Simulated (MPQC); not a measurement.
**One shape, several levels: HS− (SMILES [SH-])**

Wanted: a comparison of 6 runs (HF/STO-3G, HF/3-21G, HF/def2-SVP, B3LYP/6-31G*, PBE0/cc-pVDZ, PBE0/def2-SVP) of HS−. 

Program for the calculation: MPQC 2.3.1.

4 further runs of the same task are left out: 2 that didn't finish, 2 set aside as unsound or not needed.

### Step 1. Starting point

HS− has 2 atoms, charge -1, and is taken as a singlet. SMILES: `[SH-]`. Geometry: relaxed at PBE0-D4/def2-TZVPD.

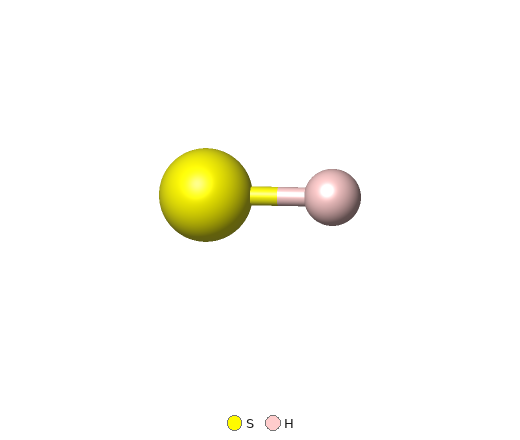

The structure, seen from a chosen angle (sulfur yellow, hydrogen pink).

### Step 2. Energy and forces at HF/STO-3G (run 1)

File mol.in:

```
% emacs should use -*- KeyVal -*- mode
molecule<Molecule>: (
    symmetry = c1
    unit = angstrom
    { atoms geometry } = {
        S  [ 0.574700 -0.187900 0.295500 ]
        H  [ -0.574700 0.187900 -0.295500 ]
    }
)
basis<GaussianBasisSet>: (
    name = "STO-3G"
    molecule = $:molecule
    basisdir = "."
    puream = yes
)
mpqc: (
    checkpoint = no
    savestate = no
    restart = no
    do_energy = yes
    do_gradient = yes
    optimize = no
    mole<CLHF>: (
        molecule = $:molecule
        basis = $:basis
        total_charge = -1
        memory = 1000000000
        print_evals = yes
        print_npa = yes
        maxiter = 120
        value_accuracy = 1e-08
        guess_wavefunction<CLHF>: (
            molecule = $:molecule
            total_charge = -1
            memory = 1000000000
            value_accuracy = 1e-3
            basis<GaussianBasisSet>: (
                name = "3-21G"
                molecule = $:molecule
            )
        )
    )
)
```

The basis set STO-3G is read from a file made from the Basis Set Exchange's data (not shown).

Launch:

```
$ mpqc mol.in > mol.out
```

Standard output:

```text
MPQC: Massively Parallel Quantum Chemistry
[...]
      CLSCF::init: total charge = -1
[...]
      nbasis = 15
[...]
      iter     1 energy = -395.7207271181 delta = 4.93590e-01
[...]
  LUMO is    10   A =   0.936069
  total scf energy = -393.5057815670
[...]
Value of the MolecularEnergy: -393.5057815670
  Gradient of the MolecularEnergy:
      1    0.0001574745
      2   -0.0000514868
      3    0.0000809704
      4   -0.0001574745
      5    0.0000514868
      6   -0.0000809704
  Function Parameters:
    value_accuracy    = 4.106166e-11 (1.000000e-08) (computed)
    gradient_accuracy = 4.106166e-09 (1.000000e-06) (computed)
    hessian_accuracy  = 0.000000e+00 (1.000000e-04)
[...]
      symmetry = c1
[...]
```

Wall time 0.08 s (1 thread of Arm Neoverse V1, shared host).

### Step 3. Energy and gradient at HF/3-21G (run 2)

File input.in:

```
% HS
molecule<Molecule>: (
    symmetry = c1
    unit = angstrom
    { atoms geometry } = {
        S  [ 0.574700    -0.187900     0.295500 ]
        H  [ -0.574700     0.187900    -0.295500 ]
    }
)
basis<GaussianBasisSet>: (
    name = "3-21G"
    molecule = $:molecule
    basisdir = "."
    puream = yes
)
mpqc: (
    checkpoint = no
    savestate = no
    restart = no
    do_energy = yes
    do_gradient = yes
    optimize = no
    mole<CLHF>: (
        molecule = $:molecule
        basis = $:basis
        total_charge = -1
        memory = 1000000000
        print_evals = yes
        print_npa = yes
        maxiter = 120
        value_accuracy = 1e-08
        guess_wavefunction<CLHF>: (
            molecule = $:molecule
            total_charge = -1
            memory = 1000000000
            value_accuracy = 1e-3
            basis<GaussianBasisSet>: (
                name = "STO-3G"
                molecule = $:molecule
            )
        )
    )
)
```

The basis set 3-21G is read from a file made from the Basis Set Exchange's data (not shown).

Launch:

```
$ mpqc input.in > input.out
```

Standard output:

```text
MPQC: Massively Parallel Quantum Chemistry
[...]
      CLSCF::init: total charge = -1
[...]
      nbasis = 10
[...]
      iter     1 energy = -393.2872046864 delta = 8.63210e-01
[...]
  LUMO is    10   A =   0.476428
  total scf energy = -396.1483081098
[...]
Value of the MolecularEnergy: -396.1483081098
  Gradient of the MolecularEnergy:
      1   -0.0106376522
      2    0.0034780144
      3   -0.0054696820
      4    0.0106376522
      5   -0.0034780144
      6    0.0054696820
  Function Parameters:
    value_accuracy    = 3.615189e-09 (1.000000e-08) (computed)
    gradient_accuracy = 3.615189e-07 (1.000000e-06) (computed)
    hessian_accuracy  = 0.000000e+00 (1.000000e-04)
[...]
      symmetry = c1
[...]
```

Run time: 0.08 s. Hardware: 1 thread of Arm Neoverse V1, shared host.

Runs 3 to 5 aren't shown in full; the table further down has their settings and results.

### Step 4. Energy and gradient at PBE0/def2-SVP (run 6)

File job.in:

```
% HS
molecule<Molecule>: (
   symmetry = c1
   unit = angstrom
   { atoms geometry } = {
      S  [ 0.574700      -0.187900       0.295500 ]
      H  [ -0.574700       0.187900      -0.295500 ]
   }
)
basis<GaussianBasisSet>: (
   name = "def2-SVP"
   molecule = $:molecule
   basisdir = "."
   puream = yes
)
mpqc: (
   checkpoint = no
   savestate = no
   restart = no
   do_energy = yes
   do_gradient = yes
   optimize = no
   mole<CLKS>: (
      molecule = $:molecule
      basis = $:basis
      total_charge = -1
      memory = 1000000000
      print_evals = yes
      print_npa = yes
      maxiter = 120
      value_accuracy = 1e-08
      functional<SumDenFunctional>: (
         a0 = 0.25
         coefs = [ 0.75 1 ]
         funcs: [ <PBEXFunctional>: () <PBECFunctional>: () ]
      )
      integrator<RadialAngularIntegrator>: ( grid = xfine )
      guess_wavefunction<ExtendedHuckelWfn>: (
         molecule = $:molecule
         total_charge = -1
         multiplicity = 1
         basis<GaussianBasisSet>: (
            name = "STO-3G"
            molecule = $:molecule
         )
      )
   )
)
```

The basis set def2-SVP is read from a file made from the Basis Set Exchange's data (not shown).

Launch:

```
$ mpqc job.in > job.out
```

Standard output:

```text
MPQC: Massively Parallel Quantum Chemistry
[...]
  CLSCF::init: total charge = -1
[...]
  nbasis = 23
[...]
  Integrated electron density error = -0.000016894450
  iter     1 energy = -397.2025764358 delta = 3.35918e-01
  Integrated electron density error = -0.000033216391
  iter     2 energy = -398.4333099811 delta = 1.58825e-01
[...]
  Integrated electron density error = -0.000000003618
  iter    10 energy = -398.5205461710 delta = 2.65587e-07
  Integrated electron density error = -0.000000003619
  iter    11 energy = -398.5205461710 delta = 2.35133e-08
  Integrated electron density error = -0.000000003618
  iter    12 energy = -398.5205461710 delta = 1.72204e-08
[...]
  LUMO is    10   A =   0.320431
  total scf energy = -398.5205461710
[...]
  Integrated electron density error = -0.000000003725
  Total Gradient:
[...]
Value of the MolecularEnergy: -398.5205461710
  Gradient of the MolecularEnergy:
      1   -0.0058592724
      2    0.0019156786
      3   -0.0030127481
      4    0.0058592724
      5   -0.0019156786
      6    0.0030127481
  Closed Shell Kohn-Sham (CLKS) Parameters:
    Function Parameters:
      value_accuracy    = 2.528055e-09 (1.000000e-08) (computed)
      gradient_accuracy = 2.528055e-07 (1.000000e-06) (computed)
      hessian_accuracy  = 0.000000e+00 (1.000000e-04)
[...]
        symmetry = c1
[...]
```

Run time: 2.2 s. Hardware: 1 thread of Arm Neoverse V1, shared host.

### Step 5. The series

```
run                               level  starting guess  integration grid  energy (Eh)  HOMO energy (eV)  LUMO energy (eV)  HOMO–LUMO gap (eV)  wall time
  1                           HF/STO-3G           3-21G                 –  -393.505782              5.16             25.47               20.31     0.08 s
  2                            HF/3-21G          STO-3G                 –  -396.148308             -1.74             12.96               14.71     0.08 s
  3                         HF/def2-SVP           3-21G                 –  -397.968726             -1.23             12.04               13.27     0.12 s
  4  B3LYP/6-31G* (spherical functions)          STO-2G             xfine  -398.803144              1.29              8.54                7.25      1.4 s
  5                        PBE0/cc-pVDZ          STO-3G             xfine  -398.659452              1.35              8.27                6.92      3.3 s
  6                       PBE0/def2-SVP   huckel STO-3G             xfine  -398.520546              1.77              8.72                6.95      2.2 s
```

### Step 6. Outcome

```
                                                    quantity          value
                                         run 6: total energy  -398.52055 Eh
                                          run 6: HOMO energy        1.77 eV
                                          run 6: LUMO energy        8.72 eV
run 6: HOMO–LUMO gap (to an unbound level, set by the basis)        6.95 eV
                             run 6: largest force on an atom     0.353 eV/Å
```

What this shows: The HOMO–LUMO gap runs from 6.92 eV (PBE0/cc-pVDZ) to 20.31 eV (HF/STO-3G). The two ends differ in method and basis. The empty levels of an anion lie above zero and hang on the basis. Totals of different functionals can't be ranked against each other. In runs 1, 4, 5, 6 the HOMO lies above zero, so the outermost electron may be held by the basis alone. In run 1 the basis is minimal, so the values are rough. All runs together took 7.2 s, the longest 3.3 s.
